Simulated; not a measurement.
Run report: C₂H₆OSi, molecular dynamics (part 1 of 5)

System: C₂H₆OSi.
Method: RKS B3LYP-D4/def2-SVP.

It belongs to a series of runs on one base structure; here: dynamics from the highest image of the converged band. Figures and captions count atoms from 1; the log counts them from 0 in places.

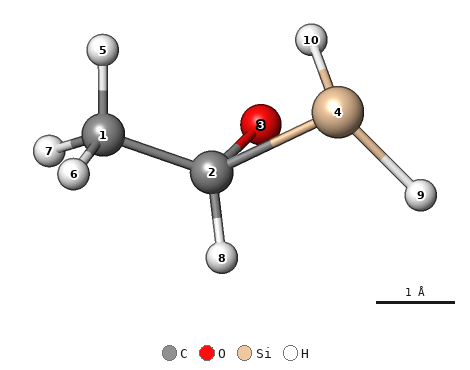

**Figure 1.** The starting structure (ball-and-stick view, seen at a tilt; atoms are numbered from 1 in the order of the input). Bond lengths as drawn: C–C 1.51 Å, C–H 1.10 Å, C–O 1.39 Å, C–Si 1.93 Å and H–Si 1.52 to 1.61 Å.

## Input
```yaml
crystal:
  periodic: [false, false, false]
  atoms:
    - { symbol: C, position_ang: [-0.78498, 0.637684, -0.928125] }
    - { symbol: C, position_ang: [-0.166205, -0.383285, -0.006141] }
    - { symbol: O, position_ang: [1.161871, -0.707566, -0.239292] }
    - { symbol: Si, position_ang: [0.776928, 0.048938, 1.619713] }
    - { symbol: H, position_ang: [-0.205672, 1.574208, -0.925592] }
    - { symbol: H, position_ang: [-1.816011, 0.868232, -0.616545] }
    - { symbol: H, position_ang: [-0.811789, 0.259284, -1.964726] }
    - { symbol: H, position_ang: [-0.757377, -1.298081, 0.166176] }
    - { symbol: H, position_ang: [0.783326, -1.239752, 2.421292] }
    - { symbol: H, position_ang: [1.90311, 0.18914, 0.476138] }
basis:
  gaussian: { orbitals: def2-SVP }
hamiltonian:
  xc: b3lyp
  dispersion: d4
md:
  timestep: 0.5
  n_steps: 200
  ensemble: nve
  temperature: 300.0
  initial_velocities: maxwell_boltzmann
  seed: 11075
```

Hardware: 2 threads of Intel Xeon @ 2.60GHz (Ice Lake), 24 GiB of memory available, shared host.

Run as:
```bash
dft run input.yaml --threads 2 --pin off --max-ram 3072MiB --backend cpu --events-out ev --progress --plain --runs-dir out
```

## Output
```
Engine: dft, x86_64-unknown-linux-gnu
Functional definition: B3LYP
  parameter a0 = 0.2
  parameter ax = 0.72
  parameter ac = 0.81
  exchange = (1 - a0 - ax)*slater_x + ax*b88_x + a0*exact_x
  correlation = (1 - ac)*vwn_rpa_c + ac*lyp_c
975 factors; integrals over basis functions are off by at most 3.1e-4 eV
mean field evaluation 1: about -12079.6665 eV, gradient 5.9e1 eV
mean field evaluation 2: about -12033.5557 eV, gradient 1.5e2 eV
mean field evaluation 4: about -12087.9740 eV, gradient 1.6e1 eV
mean field evaluation 8: about -12088.4623 eV, gradient 3.9e-1 eV
mean field evaluation 16: about -12088.4627 eV, gradient 1.0e-5 eV
mean field -12088.46269887 eV, -444.2428103293 hartree, gradient 1.0e-5 eV, S^2 0.000000; 0 other end points of the search recorded, 0 dependent functions left out
the calculation of the forces begins
reference -12088.46292284 eV, -444.2428185599 hartree; 20, 20 occupied and 70, 70 virtual orbitals, 975 factors
md step     0: t =     0.00 fs  T =   300.0 K  F+E_penalty+E_count = -12088.75903044 eV  E_kin = 0.310224 eV  conserved = -12088.44880644 eV  (27 SCF iters)
these checks for a lower state are left out or cut short: starts, cluster_reference, orbital_swaps, neighbouring_geometries, increment
975 factors; integrals over basis functions are off by at most 3.0e-4 eV
mean field -12088.45252229 eV, -444.2424363468 hartree, gradient 4.2e-5 eV, S^2 0.000000; 0 other end points of the search recorded, 0 dependent functions left out
the calculation of the forces begins
reference -12088.45274597 eV, -444.2424445668 hartree; 20, 20 occupied and 70, 70 virtual orbitals, 975 factors
md step     1: t =     0.50 fs  T =   289.9 K  F+E_penalty+E_count = -12088.74842248 eV  E_kin = 0.299743 eV  conserved = -12088.44867929 eV  (27 SCF iters, 3 dispersion substeps)
[... from here on the SCF iterations and repeated set-up lines of each step are left out, up to the last step ...]
md step     2: t =     1.00 fs  T =   261.2 K  F+E_penalty+E_count = -12088.71834870 eV  E_kin = 0.270122 eV  conserved = -12088.44822635 eV  (27 SCF iters, 3 dispersion substeps)
md step     3: t =     1.50 fs  T =   221.0 K  F+E_penalty+E_count = -12088.67608669 eV  E_kin = 0.228519 eV  conserved = -12088.44756796 eV  (27 SCF iters, 3 dispersion substeps)
md step     4: t =     2.00 fs  T =   179.0 K  F+E_penalty+E_count = -12088.63204650 eV  E_kin = 0.185135 eV  conserved = -12088.44691117 eV  (28 SCF iters, 3 dispersion substeps)
md step     5: t =     2.50 fs  T =   145.1 K  F+E_penalty+E_count = -12088.59653747 eV  E_kin = 0.150063 eV  conserved = -12088.44647494 eV  (28 SCF iters, 3 dispersion substeps)
md step     6: t =     3.00 fs  T =   125.7 K  F+E_penalty+E_count = -12088.57640728 eV  E_kin = 0.130019 eV  conserved = -12088.44638867 eV  (28 SCF iters, 3 dispersion substeps)
md step     7: t =     3.50 fs  T =   122.3 K  F+E_penalty+E_count = -12088.57305776 eV  E_kin = 0.126423 eV  conserved = -12088.44663459 eV  (27 SCF iters, 3 dispersion substeps)
md step     8: t =     4.00 fs  T =   131.1 K  F+E_penalty+E_count = -12088.58268775 eV  E_kin = 0.135612 eV  conserved = -12088.44707554 eV  (27 SCF iters, 3 dispersion substeps)
md step     9: t =     4.50 fs  T =   145.9 K  F+E_penalty+E_count = -12088.59836975 eV  E_kin = 0.150833 eV  conserved = -12088.44753711 eV  (27 SCF iters, 3 dispersion substeps)
md step    10: t =     5.00 fs  T =   159.5 K  F+E_penalty+E_count = -12088.61276582 eV  E_kin = 0.164889 eV  conserved = -12088.44787707 eV  (27 SCF iters, 3 dispersion substeps)
md step    11: t =     5.50 fs  T =   166.7 K  F+E_penalty+E_count = -12088.62041616 eV  E_kin = 0.172407 eV  conserved = -12088.44800904 eV  (27 SCF iters, 3 dispersion substeps)
md step    12: t =     6.00 fs  T =   165.6 K  F+E_penalty+E_count = -12088.61914259 eV  E_kin = 0.171237 eV  conserved = -12088.44790589 eV  (28 SCF iters, 3 dispersion substeps)
md step    13: t =     6.50 fs  T =   157.5 K  F+E_penalty+E_count = -12088.61049716 eV  E_kin = 0.162899 eV  conserved = -12088.44759786 eV  (27 SCF iters, 3 dispersion substeps)
md step    14: t =     7.00 fs  T =   147.1 K  F+E_penalty+E_count = -12088.59925762 eV  E_kin = 0.152082 eV  conserved = -12088.44717583 eV  (27 SCF iters, 3 dispersion substeps)
md step    15: t =     7.50 fs  T =   140.4 K  F+E_penalty+E_count = -12088.59195566 eV  E_kin = 0.145175 eV  conserved = -12088.44678072 eV  (27 SCF iters, 3 dispersion substeps)
md step    16: t =     8.00 fs  T =   143.2 K  F+E_penalty+E_count = -12088.59466962 eV  E_kin = 0.148114 eV  conserved = -12088.44655580 eV  (27 SCF iters, 3 dispersion substeps)
md step    17: t =     8.50 fs  T =   158.8 K  F+E_penalty+E_count = -12088.61081254 eV  E_kin = 0.164230 eV  conserved = -12088.44658274 eV  (27 SCF iters, 3 dispersion substeps)
md step    18: t =     9.00 fs  T =   186.7 K  F+E_penalty+E_count = -12088.63990580 eV  E_kin = 0.193070 eV  conserved = -12088.44683548 eV  (27 SCF iters, 3 dispersion substeps)
md step    19: t =     9.50 fs  T =   223.2 K  F+E_penalty+E_count = -12088.67798398 eV  E_kin = 0.230786 eV  conserved = -12088.44719750 eV  (28 SCF iters, 3 dispersion substeps)
md step    20: t =    10.00 fs  T =   262.9 K  F+E_penalty+E_count = -12088.71939729 eV  E_kin = 0.271877 eV  conserved = -12088.44752028 eV  (29 SCF iters, 3 dispersion substeps)
md step    21: t =    10.50 fs  T =   301.2 K  F+E_penalty+E_count = -12088.75912540 eV  E_kin = 0.311443 eV  conserved = -12088.44768279 eV  (29 SCF iters, 3 dispersion substeps)
md step    22: t =    11.00 fs  T =   335.6 K  F+E_penalty+E_count = -12088.79468802 eV  E_kin = 0.347064 eV  conserved = -12088.44762386 eV  (28 SCF iters, 3 dispersion substeps)
md step    23: t =    11.50 fs  T =   367.3 K  F+E_penalty+E_count = -12088.82713081 eV  E_kin = 0.379781 eV  conserved = -12088.44734990 eV  (28 SCF iters, 3 dispersion substeps)
md step    24: t =    12.00 fs  T =   400.3 K  F+E_penalty+E_count = -12088.86091202 eV  E_kin = 0.413973 eV  conserved = -12088.44693904 eV  (28 SCF iters, 3 dispersion substeps)
md step    25: t =    12.50 fs  T =   441.1 K  F+E_penalty+E_count = -12088.90263688 eV  E_kin = 0.456101 eV  conserved = -12088.44653615 eV  (29 SCF iters, 3 dispersion substeps)
md step    26: t =    13.00 fs  T =   495.6 K  F+E_penalty+E_count = -12088.95877526 eV  E_kin = 0.512459 eV  conserved = -12088.44631672 eV  (28 SCF iters, 3 dispersion substeps)
md step    27: t =    13.50 fs  T =   567.2 K  F+E_penalty+E_count = -12089.03296721 eV  E_kin = 0.586555 eV  conserved = -12088.44641222 eV  (28 SCF iters, 3 dispersion substeps)
md step    28: t =    14.00 fs  T =   654.9 K  F+E_penalty+E_count = -12089.12403413 eV  E_kin = 0.677195 eV  conserved = -12088.44683944 eV  (27 SCF iters, 3 dispersion substeps)
md step    29: t =    14.50 fs  T =   752.6 K  F+E_penalty+E_count = -12089.22573682 eV  E_kin = 0.778250 eV  conserved = -12088.44748686 eV  (27 SCF iters, 3 dispersion substeps)
md step    30: t =    15.00 fs  T =   851.3 K  F+E_penalty+E_count = -12089.32845733 eV  E_kin = 0.880283 eV  conserved = -12088.44817482 eV  (26 SCF iters, 3 dispersion substeps)
md step    31: t =    15.50 fs  T =   941.1 K  F+E_penalty+E_count = -12089.42193883 eV  E_kin = 0.973202 eV  conserved = -12088.44873676 eV  (26 SCF iters, 3 dispersion substeps)
md step    32: t =    16.00 fs  T =  1014.3 K  F+E_penalty+E_count = -12089.49788507 eV  E_kin = 1.048820 eV  conserved = -12088.44906521 eV  (27 SCF iters, 3 dispersion substeps)
md step    33: t =    16.50 fs  T =  1066.2 K  F+E_penalty+E_count = -12089.55167652 eV  E_kin = 1.102558 eV  conserved = -12088.44911825 eV  (27 SCF iters, 3 dispersion substeps)
md step    34: t =    17.00 fs  T =  1096.8 K  F+E_penalty+E_count = -12089.58306106 eV  E_kin = 1.134151 eV  conserved = -12088.44890969 eV  (27 SCF iters, 3 dispersion substeps)
md step    35: t =    17.50 fs  T =  1109.6 K  F+E_penalty+E_count = -12089.59593294 eV  E_kin = 1.147430 eV  conserved = -12088.44850293 eV  (27 SCF iters, 3 dispersion substeps)
md step    36: t =    18.00 fs  T =  1111.4 K  F+E_penalty+E_count = -12089.59725855 eV  E_kin = 1.149242 eV  conserved = -12088.44801644 eV  (27 SCF iters, 3 dispersion substeps)
md step    37: t =    18.50 fs  T =  1109.7 K  F+E_penalty+E_count = -12089.59516306 eV  E_kin = 1.147560 eV  conserved = -12088.44760354 eV  (27 SCF iters, 3 dispersion substeps)
md step    38: t =    19.00 fs  T =  1111.3 K  F+E_penalty+E_count = -12089.59653390 eV  E_kin = 1.149137 eV  conserved = -12088.44739705 eV  (27 SCF iters, 3 dispersion substeps)
md step    39: t =    19.50 fs  T =  1119.4 K  F+E_penalty+E_count = -12089.60497053 eV  E_kin = 1.157518 eV  conserved = -12088.44745217 eV  (26 SCF iters, 3 dispersion substeps)
md step    40: t =    20.00 fs  T =  1133.6 K  F+E_penalty+E_count = -12089.61995117 eV  E_kin = 1.172229 eV  conserved = -12088.44772247 eV  (27 SCF iters, 3 dispersion substeps)
md step    41: t =    20.50 fs  T =  1150.3 K  F+E_penalty+E_count = -12089.63754160 eV  E_kin = 1.189451 eV  conserved = -12088.44809051 eV  (26 SCF iters, 3 dispersion substeps)
md step    42: t =    21.00 fs  T =  1164.1 K  F+E_penalty+E_count = -12089.65218359 eV  E_kin = 1.203753 eV  conserved = -12088.44843029 eV  (26 SCF iters, 3 dispersion substeps)
md step    43: t =    21.50 fs  T =  1170.1 K  F+E_penalty+E_count = -12089.65866742 eV  E_kin = 1.210016 eV  conserved = -12088.44865189 eV  (27 SCF iters, 3 dispersion substeps)
md step    44: t =    22.00 fs  T =  1165.2 K  F+E_penalty+E_count = -12089.65358568 eV  E_kin = 1.204872 eV  conserved = -12088.44871343 eV  (27 SCF iters, 3 dispersion substeps)
md step    45: t =    22.50 fs  T =  1148.3 K  F+E_penalty+E_count = -12089.63604890 eV  E_kin = 1.187438 eV  conserved = -12088.44861068 eV  (27 SCF iters, 3 dispersion substeps)
md step    46: t =    23.00 fs  T =  1121.2 K  F+E_penalty+E_count = -12089.60779937 eV  E_kin = 1.159440 eV  conserved = -12088.44835987 eV  (27 SCF iters, 3 dispersion substeps)
md step    47: t =    23.50 fs  T =  1087.9 K  F+E_penalty+E_count = -12089.57294204 eV  E_kin = 1.124946 eV  conserved = -12088.44799644 eV  (27 SCF iters, 3 dispersion substeps)
md step    48: t =    24.00 fs  T =  1053.8 K  F+E_penalty+E_count = -12089.53732826 eV  E_kin = 1.089743 eV  conserved = -12088.44758549 eV  (26 SCF iters, 3 dispersion substeps)
md step    49: t =    24.50 fs  T =  1025.3 K  F+E_penalty+E_count = -12089.50743761 eV  E_kin = 1.060203 eV  conserved = -12088.44723503 eV  (26 SCF iters, 3 dispersion substeps)
md step    50: t =    25.00 fs  T =  1007.3 K  F+E_penalty+E_count = -12089.48866175 eV  E_kin = 1.041592 eV  conserved = -12088.44706939 eV  (29 SCF iters, 3 dispersion substeps)
md step    51: t =    25.50 fs  T =  1002.1 K  F+E_penalty+E_count = -12089.48342706 eV  E_kin = 1.036266 eV  conserved = -12088.44716058 eV  (29 SCF iters, 3 dispersion substeps)
md step    52: t =    26.00 fs  T =  1008.3 K  F+E_penalty+E_count = -12089.49015169 eV  E_kin = 1.042682 eV  conserved = -12088.44746932 eV  (31 SCF iters, 3 dispersion substeps)
md step    53: t =    26.50 fs  T =  1021.3 K  F+E_penalty+E_count = -12089.50390493 eV  E_kin = 1.056059 eV  conserved = -12088.44784577 eV  (30 SCF iters, 3 dispersion substeps)
md step    54: t =    27.00 fs  T =  1035.3 K  F+E_penalty+E_count = -12089.51870554 eV  E_kin = 1.070599 eV  conserved = -12088.44810608 eV  (30 SCF iters, 3 dispersion substeps)
md step    55: t =    27.50 fs  T =  1046.5 K  F+E_penalty+E_count = -12089.53033722 eV  E_kin = 1.082212 eV  conserved = -12088.44812523 eV  (30 SCF iters, 3 dispersion substeps)
md step    56: t =    28.00 fs  T =  1054.5 K  F+E_penalty+E_count = -12089.53828071 eV  E_kin = 1.090387 eV  conserved = -12088.44789329 eV  (31 SCF iters, 3 dispersion substeps)
md step    57: t =    28.50 fs  T =  1062.2 K  F+E_penalty+E_count = -12089.54588817 eV  E_kin = 1.098372 eV  conserved = -12088.44751600 eV  (30 SCF iters, 3 dispersion substeps)
md step    58: t =    29.00 fs  T =  1075.0 K  F+E_penalty+E_count = -12089.55877292 eV  E_kin = 1.111607 eV  conserved = -12088.44716593 eV  (31 SCF iters, 3 dispersion substeps)
md step    59: t =    29.50 fs  T =  1097.8 K  F+E_penalty+E_count = -12089.58216420 eV  E_kin = 1.135162 eV  conserved = -12088.44700245 eV  (26 SCF iters, 3 dispersion substeps)
md step    60: t =    30.00 fs  T =  1132.8 K  F+E_penalty+E_count = -12089.61846792 eV  E_kin = 1.171375 eV  conserved = -12088.44709316 eV  (29 SCF iters, 3 dispersion substeps)
md step    61: t =    30.50 fs  T =  1178.7 K  F+E_penalty+E_count = -12089.66621785 eV  E_kin = 1.218834 eV  conserved = -12088.44738432 eV  (28 SCF iters, 3 dispersion substeps)
md step    62: t =    31.00 fs  T =  1231.2 K  F+E_penalty+E_count = -12089.72085152 eV  E_kin = 1.273108 eV  conserved = -12088.44774367 eV  (29 SCF iters, 3 dispersion substeps)
md step    63: t =    31.50 fs  T =  1284.9 K  F+E_penalty+E_count = -12089.77671087 eV  E_kin = 1.328676 eV  conserved = -12088.44803469 eV  (29 SCF iters, 3 dispersion substeps)
md step    64: t =    32.00 fs  T =  1335.4 K  F+E_penalty+E_count = -12089.82914023 eV  E_kin = 1.380962 eV  conserved = -12088.44817868 eV  (30 SCF iters, 3 dispersion substeps)
md step    65: t =    32.50 fs  T =  1380.5 K  F+E_penalty+E_count = -12089.87576002 eV  E_kin = 1.427595 eV  conserved = -12088.44816484 eV  (30 SCF iters, 3 dispersion substeps)
md step    66: t =    33.00 fs  T =  1420.2 K  F+E_penalty+E_count = -12089.91665900 eV  E_kin = 1.468621 eV  conserved = -12088.44803801 eV  (29 SCF iters, 3 dispersion substeps)
md step    67: t =    33.50 fs  T =  1456.2 K  F+E_penalty+E_count = -12089.95372784 eV  E_kin = 1.505861 eV  conserved = -12088.44786639 eV  (29 SCF iters, 3 dispersion substeps)
md step    68: t =    34.00 fs  T =  1491.1 K  F+E_penalty+E_count = -12089.98959390 eV  E_kin = 1.541877 eV  conserved = -12088.44771645 eV  (30 SCF iters, 3 dispersion substeps)
md step    69: t =    34.50 fs  T =  1526.9 K  F+E_penalty+E_count = -12090.02656257 eV  E_kin = 1.578924 eV  conserved = -12088.44763820 eV  (30 SCF iters, 3 dispersion substeps)
md step    70: t =    35.00 fs  T =  1564.8 K  F+E_penalty+E_count = -12090.06580800 eV  E_kin = 1.618145 eV  conserved = -12088.44766348 eV  (30 SCF iters, 3 dispersion substeps)
md step    71: t =    35.50 fs  T =  1604.4 K  F+E_penalty+E_count = -12090.10686174 eV  E_kin = 1.659050 eV  conserved = -12088.44781129 eV  (30 SCF iters, 3 dispersion substeps)
md step    72: t =    36.00 fs  T =  1643.3 K  F+E_penalty+E_count = -12090.14734827 eV  E_kin = 1.699264 eV  conserved = -12088.44808435 eV  (30 SCF iters, 3 dispersion substeps)
md step    73: t =    36.50 fs  T =  1677.4 K  F+E_penalty+E_count = -12090.18300698 eV  E_kin = 1.734552 eV  conserved = -12088.44845544 eV  (30 SCF iters, 3 dispersion substeps)
md step    74: t =    37.00 fs  T =  1701.4 K  F+E_penalty+E_count = -12090.20820261 eV  E_kin = 1.759355 eV  conserved = -12088.44884729 eV  (29 SCF iters, 3 dispersion substeps)
md step    75: t =    37.50 fs  T =  1709.7 K  F+E_penalty+E_count = -12090.21714979 eV  E_kin = 1.768007 eV  conserved = -12088.44914238 eV  (30 SCF iters, 3 dispersion substeps)
md step    76: t =    38.00 fs  T =  1698.6 K  F+E_penalty+E_count = -12090.20570449 eV  E_kin = 1.756480 eV  conserved = -12088.44922451 eV  (30 SCF iters, 3 dispersion substeps)
md step    77: t =    38.50 fs  T =  1667.2 K  F+E_penalty+E_count = -12090.17307570 eV  E_kin = 1.724036 eV  conserved = -12088.44903957 eV  (27 SCF iters, 3 dispersion substeps)
md step    78: t =    39.00 fs  T =  1618.8 K  F+E_penalty+E_count = -12090.12257480 eV  E_kin = 1.673940 eV  conserved = -12088.44863497 eV  (30 SCF iters, 3 dispersion substeps)
md step    79: t =    39.50 fs  T =  1559.6 K  F+E_penalty+E_count = -12090.06084682 eV  E_kin = 1.612700 eV  conserved = -12088.44814633 eV  (30 SCF iters, 3 dispersion substeps)
md step    80: t =    40.00 fs  T =  1497.0 K  F+E_penalty+E_count = -12089.99577295 eV  E_kin = 1.548034 eV  conserved = -12088.44773905 eV  (30 SCF iters, 3 dispersion substeps)
md step    81: t =    40.50 fs  T =  1437.4 K  F+E_penalty+E_count = -12089.93394411 eV  E_kin = 1.486414 eV  conserved = -12088.44753039 eV  (29 SCF iters, 3 dispersion substeps)
md step    82: t =    41.00 fs  T =  1384.2 K  F+E_penalty+E_count = -12089.87887034 eV  E_kin = 1.431330 eV  conserved = -12088.44754015 eV  (29 SCF iters, 3 dispersion substeps)
md step    83: t =    41.50 fs  T =  1337.4 K  F+E_penalty+E_count = -12089.83065778 eV  E_kin = 1.382958 eV  conserved = -12088.44770010 eV  (29 SCF iters, 3 dispersion substeps)
md step    84: t =    42.00 fs  T =  1295.0 K  F+E_penalty+E_count = -12089.78702387 eV  E_kin = 1.339116 eV  conserved = -12088.44790796 eV  (29 SCF iters, 3 dispersion substeps)
md step    85: t =    42.50 fs  T =  1254.0 K  F+E_penalty+E_count = -12089.74486591 eV  E_kin = 1.296786 eV  conserved = -12088.44808029 eV  (29 SCF iters, 3 dispersion substeps)
md step    86: t =    43.00 fs  T =  1212.1 K  F+E_penalty+E_count = -12089.70157137 eV  E_kin = 1.253392 eV  conserved = -12088.44817934 eV  (29 SCF iters, 3 dispersion substeps)
md step    87: t =    43.50 fs  T =  1167.7 K  F+E_penalty+E_count = -12089.65567467 eV  E_kin = 1.207472 eV  conserved = -12088.44820254 eV  (26 SCF iters, 3 dispersion substeps)
md step    88: t =    44.00 fs  T =  1120.6 K  F+E_penalty+E_count = -12089.60695567 eV  E_kin = 1.158795 eV  conserved = -12088.44816025 eV  (26 SCF iters, 3 dispersion substeps)
md step    89: t =    44.50 fs  T =  1071.7 K  F+E_penalty+E_count = -12089.55629426 eV  E_kin = 1.108235 eV  conserved = -12088.44805891 eV  (26 SCF iters, 3 dispersion substeps)
md step    90: t =    45.00 fs  T =  1022.8 K  F+E_penalty+E_count = -12089.50554547 eV  E_kin = 1.057645 eV  conserved = -12088.44790047 eV  (26 SCF iters, 3 dispersion substeps)
md step    91: t =    45.50 fs  T =   976.5 K  F+E_penalty+E_count = -12089.45745213 eV  E_kin = 1.009754 eV  conserved = -12088.44769787 eV  (26 SCF iters, 3 dispersion substeps)
md step    92: t =    46.00 fs  T =   935.9 K  F+E_penalty+E_count = -12089.41534814 eV  E_kin = 0.967847 eV  conserved = -12088.44750123 eV  (26 SCF iters, 3 dispersion substeps)
md step    93: t =    46.50 fs  T =   904.1 K  F+E_penalty+E_count = -12089.38234797 eV  E_kin = 0.934957 eV  conserved = -12088.44739076 eV  (26 SCF iters, 3 dispersion substeps)
md step    94: t =    47.00 fs  T =   882.6 K  F+E_penalty+E_count = -12089.36015158 eV  E_kin = 0.912726 eV  conserved = -12088.44742598 eV  (26 SCF iters, 3 dispersion substeps)
md step    95: t =    47.50 fs  T =   870.9 K  F+E_penalty+E_count = -12089.34820487 eV  E_kin = 0.900619 eV  conserved = -12088.44758620 eV  (26 SCF iters, 3 dispersion substeps)
md step    96: t =    48.00 fs  T =   866.8 K  F+E_penalty+E_count = -12089.34406065 eV  E_kin = 0.896297 eV  conserved = -12088.44776362 eV  (26 SCF iters, 3 dispersion substeps)
md step    97: t =    48.50 fs  T =   867.6 K  F+E_penalty+E_count = -12089.34501758 eV  E_kin = 0.897190 eV  conserved = -12088.44782709 eV  (26 SCF iters, 3 dispersion substeps)
md step    98: t =    49.00 fs  T =   872.6 K  F+E_penalty+E_count = -12089.35009626 eV  E_kin = 0.902389 eV  conserved = -12088.44770726 eV  (26 SCF iters, 3 dispersion substeps)
md step    99: t =    49.50 fs  T =   883.5 K  F+E_penalty+E_count = -12089.36110021 eV  E_kin = 0.913660 eV  conserved = -12088.44743984 eV  (26 SCF iters, 3 dispersion substeps)
md step   100: t =    50.00 fs  T =   904.1 K  F+E_penalty+E_count = -12089.38209845 eV  E_kin = 0.934949 eV  conserved = -12088.44714953 eV  (26 SCF iters, 3 dispersion substeps)
md step   101: t =    50.50 fs  T =   938.6 K  F+E_penalty+E_count = -12089.41754435 eV  E_kin = 0.970551 eV  conserved = -12088.44699345 eV  (26 SCF iters, 3 dispersion substeps)
md step   102: t =    51.00 fs  T =   989.1 K  F+E_penalty+E_count = -12089.46987088 eV  E_kin = 1.022779 eV  conserved = -12088.44709180 eV  (26 SCF iters, 3 dispersion substeps)
```

Time and hardware: the B3LYP-D4/def2-SVP dynamics run behind this (10 atoms in its input) took 4.8 min on 2 threads of Intel Xeon at 2.6 GHz (Ice Lake). The machine was shared with other jobs. The program was a development build.
